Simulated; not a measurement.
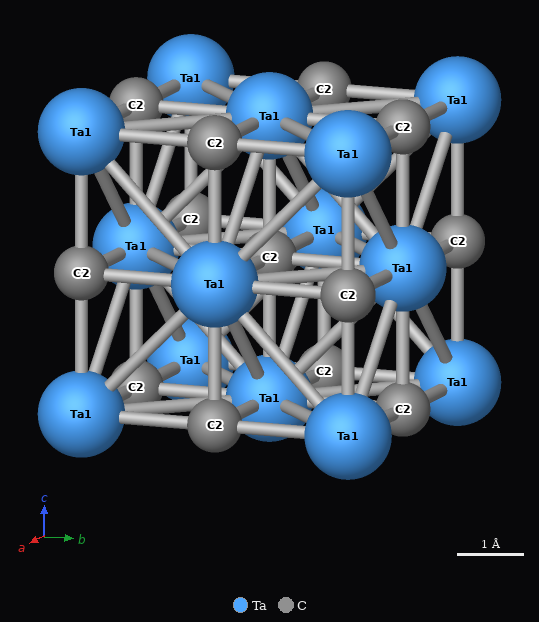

Fig. 1: The structure as given in the input (ball-and-stick view of the cell 4 times as large as that of the calculation, set on its symmetry axes, seen slightly off an axis; atoms are numbered from 1 in the order of the input). Near neighbours in the crystal (not all of them lie inside the picture): Ta has 6 C at 2.18 Å and 12 Ta at 3.09 Å; C has 6 Ta at 2.18 Å.

## Single-point calculation of TaC

System: TaC (Fm-3m, 2 atoms in the cell).
Method: DFT, PBE, PAW with the program's default frozen-core files, scalar-relativistic, no spin polarisation.

Its volume is 0.93 times that of the source entry. It belongs to a series of runs on one base structure; here: volume scaled by 0.93, to set the pressure. Figures and captions count atoms from 1; the log counts them from 0 in places.

Output
```
Engine: dft, x86_64-unknown-linux-gnu
Pseudopotentials: kind: paw
Pseudopotential: Ta, paw, valence charge 13, recommended cutoff 420 eV (normal), Ta.paw
Pseudopotential: C, paw, valence charge 4, recommended cutoff 420 eV (normal), C.paw
Functional definition: PBE
  parameter kappa = 0.804
  parameter beta = 0.06672455060314922
  exchange = pbe_x(kappa = kappa, mu = beta*pi^2/3)
  correlation = pbe_c(beta = beta)
Crystal: 2 atoms, lattice volume = 20.841 Å³
Basis set: ecut = 420 eV, 411 PW (Γ), exchange–correlation on 48×48×48 points (8 copies of the dense FFT grid, shifted against one another)
Bands: 13, of which v1, the nominal top of the filled ones, is band 9 counted from 1 (8 counted from 0)
Symmetry: 48 space group operations
Space group: Fm-3m (ITA 225), of the structure as read, at distance tolerance 2.8e-5 Å
k-points: 145 of 4096
Non-local potential: Ta, projectors of the file, l = 0: 3, l = 1: 2, l = 2: 2, l = 3: 1
Non-local potential: C, projectors of the file, l = 0: 2, l = 1: 2, l = 2: 1
PAW form: soft (Blöchl's): semilocal exchange-correlation on the pseudo side does not see the compensation charge
PAW one-centre angular grid: Ta, 590 points (default); XC on 64 Gauss nodes
PAW one-centre angular grid: C, 110 points (default); XC on 64 Gauss nodes
Initial density: superposition of atomic densities (neutral atoms: chi_scale 0, normalization atom), corrected by the library's trained network
Initial wavefunctions: pseudopotential atomic-orbital guess
Functional: x = pbe(κ = 0.804, μ = 0.2195149727645171), c = pbe(β = 0.06672455060314922)
SCF iter   1: F=—  HF=-10184.265404 eV  |F-HF|=—  |Δ(HF+E_count)|=         —  Δρ=1.79e-3  dr2=2.35e-4  ethr=1.77e-3  ⟨swp⟩=5.9  Hψ=10151  notcnv=0
preconditioner: auto → none  [metal: Δε(μ)=0.054 eV  Ē_g=10.885 eV  σ=0.050 eV  W_gap=0.26  n_scr=8 (ndim 8)  ℏωp=24.4 eV  f_vac=0.000  D(μ)=0.32/eV (n_scr^D=0)  sad-step TF]
SCF iter   2: F=—  HF=-10184.265461 eV  |F-HF|=—  |Δ(HF+E_count)|=   5.69e-5  Δρ=1.13e-3  dr2=1.13e-4  ethr=1.38e-6  ⟨swp⟩=2.2  Hψ=3926  notcnv=0
SCF iter   3: F=—  HF=-10184.265565 eV  |F-HF|=—  |Δ(HF+E_count)|=   1.04e-4  Δρ=3.34e-4  dr2=1.24e-5  ethr=6.66e-7  ⟨swp⟩=2.0  Hψ=2539  notcnv=0
SCF iter   4: F=—  HF=-10184.265559 eV  |F-HF|=—  |Δ(HF+E_count)|=   6.37e-6  Δρ=1.21e-4  dr2=1.21e-6  ethr=7.30e-8  ⟨swp⟩=2.7  Hψ=3252  notcnv=0
iter 5 did not close the SCF: its close was put off for the readings that it lacked (scf_convergence_deferred on its scf_iter line)
SCF iter   5: F=-10184.265559 eV  HF=-10184.265559 eV  |F-HF|=4.67e-9  |Δ(HF+E_count)|=   1.47e-7  Δρ=7.49e-6  dr2=4.58e-9  ethr=7.12e-9  ⟨swp⟩=2.3  Hψ=3037  notcnv=0
SCF iter   6: F=-10184.265559 eV  HF=-10184.265559 eV  |F-HF|=6.69e-10  |Δ(HF+E_count)|=   6.48e-9  Δρ=3.40e-6  dr2=1.03e-9  ethr=2.70e-11  ⟨swp⟩=2.4  Hψ=5716  notcnv=0
SCF 1 converged in 6 iterations: F = -10184.265559 eV  dr2 = 1.03e-9
  greatest PAW one-centre occupation: 1.000 electrons in one spin orbital (limit 2), on the Ta atom at site 0 (counted from 0), in its partial waves of l = 0
```

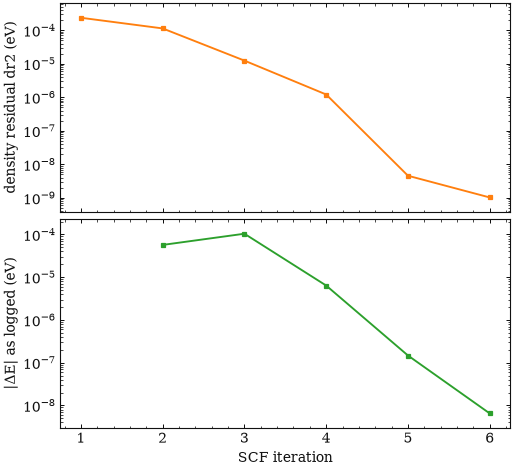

Fig. 2: Convergence of the self-consistent field: density residual dr2 and size of the energy change against the SCF iteration. The residual falls at every step.

```
SCF converged after 6 iterations
Free energy (F): -10184.265559 eV
Harris-Foulkes:  -10184.265559 eV  (|F-HF|=6.69e-10)
Internal energy: -10184.262710 eV  (E = F + TS)
E sigma→0 (E₀):  -10184.264134 eV
Entropy (-TS):   -0.002849 eV (-1.424 meV/atom)
Fermi energy:    21.304676 eV
--- Per-component energies (eV) ---
  E_band       = -42.969015
  E_kinetic    = 462.058019
  E_local      = -516.227036  (includes V_loc(G=0)·N_el)
  E_nonlocal   = 42.055943
  E_hartree    = 178.923707
  E_xc         = -269.697058
  E_vxc        = -267.844649  (∫ρ·V_xc dr)
  E_paw        = -8496.644496  (= ΣΔE_a)
  E_vpaw       = -120.858389  (= ΣTr[D̂ρ^β])
  E_aug_tail   = 0.000135  (compensation charges beyond the density's cutoff)
  E_ewald      = -1584.731923
  E_smearing   = -0.002849  (= −TS)
  E_closure    = 0.000000  (closes the sum)
  Σ components = -10184.265559   (vs F -10184.265559, Δ=0.00e0)
--- Forces (eV/Å), atoms counted from 1 ---
  atom   1  Ta    -0.00000000     0.00000000     0.00000000
  atom   2  C      0.00000000     0.00000000    -0.00000000
  max |Σ_I F_I| component: 3.16e-30 eV/Å
--- Stress (GPa, compression-positive) ---
       27.408259       0.000000       0.000000
       -0.000000      27.408259       0.000000
        0.000000       0.000000      27.408259
  P = ⅓ Tr σ = 27.4083 GPa (274.083 kbar)
--- Band table (eV; the first three rows and the last of 145) ---
  k-point 0: bands = ["-47.2548", "-13.5148", "-13.5148", "-13.5148", "6.1218", "19.8865", "19.8865", "19.8865", "20.8006", "20.8006", "20.8006", "22.0632", "22.0632"]
  k-point 1: bands = ["-47.2524", "-13.5513", "-13.5183", "-13.5183", "6.2417", "19.2618", "19.6253", "19.6253", "20.4223", "20.4223", "21.1915", "22.9381", "22.9381"]
  k-point 2: bands = ["-47.2457", "-13.6541", "-13.5282", "-13.5282", "6.5912", "18.1954", "18.7128", "18.7128", "20.6046", "20.6046", "21.6466", "24.3645", "24.3645"]
  k-point 144: bands = ["-47.1717", "-14.0690", "-14.0690", "-13.8386", "9.2180", "15.7787", "16.1667", "16.1667", "23.0532", "23.0532", "25.8409", "26.8158", "28.3937"]
```

This output came from the following input.

Input
```yaml
crystal:
  lattice:
    - [0.0, 2.1842362493, 2.1842362493]
    - [2.1842362493, 0.0, 2.1842362493]
    - [2.1842362493, 2.1842362493, 0.0]
  atoms:
    - { symbol: Ta, position: [0.0, 0.0, 0.0] }
    - { symbol: C, position: [0.5, 0.5, 0.5] }
kpoints:
  mp_grid: { grid: [16, 16, 16] }
scf:
  occupations: { method: fermi_dirac, width: 0.05 }
hamiltonian:
  xc: pbe
  pseudopotentials: { kind: paw }
output:
  forces: true
  stress: true
  eigenvalues: true
```

Run as:
```bash
dft run input.yaml --threads 1 --pin off --max-ram 3584MiB --backend cpu --events-out ev --progress --plain --runs-dir out
```

Key numbers

- outcome: converged
- space group (tolerance 0.01 Å): Fm-3m (225)
- electrons treated: 17
- free energy: −10184.2656 eV
- Fermi energy: 21.305 eV
- pressure: 27.41 GPa
- largest force (length of the vector): under 0.001 eV/Å
- hardware: 1 thread of AMD EPYC (Zen 3), 32 GiB of memory available, shared host
- wall time: 2.2 s
- peak memory: 0.38 GiB

Remarks

Spin–orbit coupling is left out, which matters for Ta. The cell is under a pressure of 27 GPa at this level, so it is not at its equilibrium volume.
